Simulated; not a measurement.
System: LuHg.

Input file:

```
crystal:
  lattice:
    - [3.2156661272, 0.0, 0.0]
    - [0.0, 3.2156661272, 0.0]
    - [0.0, 0.0, 3.9617006687]
  atoms:
    - { symbol: Lu, position: [0.0, 0.0, 0.0] }
    - { symbol: Hg, position: [0.5, 0.5, 0.5] }
basis:
  ecutwfc: 420
kpoints:
  mp_grid: { grid: [14, 14, 14] }
hamiltonian:
  xc: pbe
scf:
  occupations: { method: gaussian, width: 0.15 }
output:
  forces: true
  stress: true
  eigenvalues: true
  write_density: true
  write_potential: true
  elf: true
  volumetric_format: npy
```

Launched as:

```sh
dft run input.yaml --threads 2 --pin off --max-ram 5120MiB --backend cpu --events-out ev --progress --plain --runs-dir out
```

Below, planes, directions and counts refer to the conventional cell (a = 3.22 Å, b = 3.22 Å, c = 3.96 Å, α = 90.00°, β = 90.00°, γ = 90.00°).

Space group P4/mmm; a generated structure, not necessarily the stable one; built by placing these elements on a known structure type; computed pressure about 17 GPa in this cell; computed without spin polarisation.

All numbers below come from DFT PBE, scalar-relativistic, plane waves, PAW.

**What will maps of the valence pseudo-density and electron localisation function show?**

Lu–Hg (3.02 Å): ρ is about 0.23 e/Å³ halfway; the ELF is about 0.25 at the midpoint; no shared electron pair shows on this line.
Hg–Hg (3.22 Å): ρ is about 0.21 e/Å³ halfway; the ELF is about 0.25 at the midpoint; no localised pair shows between them.
Lu–Lu (3.22 Å): ρ is about 0.12 e/Å³ halfway; the ELF is about 0.10 at the midpoint (no shared electron pair shows on this line).

**Does the calculation make it a metal, or give it a gap?**

It is gapless in this calculation (a metal or semimetal).

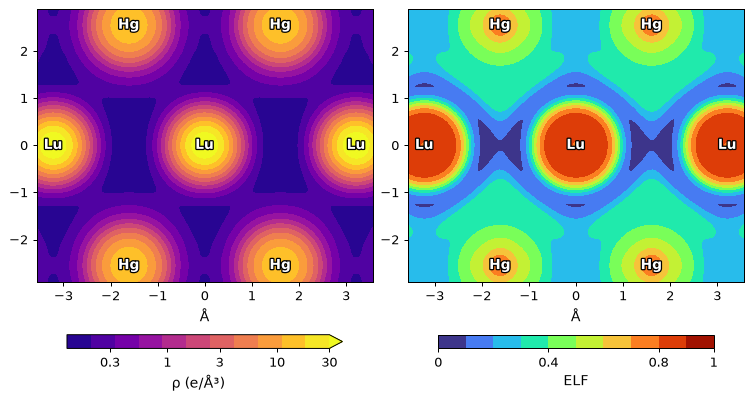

Computed valence pseudo-density and electron localisation function on the (101̄) plane of the conventional cell, in this order. 

Core electrons are frozen (PAW), and the valence fields are smoothed inside the atomic spheres.

The PBE single point behind this (2 atoms in its input) took 13 s on 2 threads of Intel Xeon Platinum 8259CL (Skylake/Cascade Lake), with a peak memory of 0.58 GiB. The host was shared, and the program was a development build.
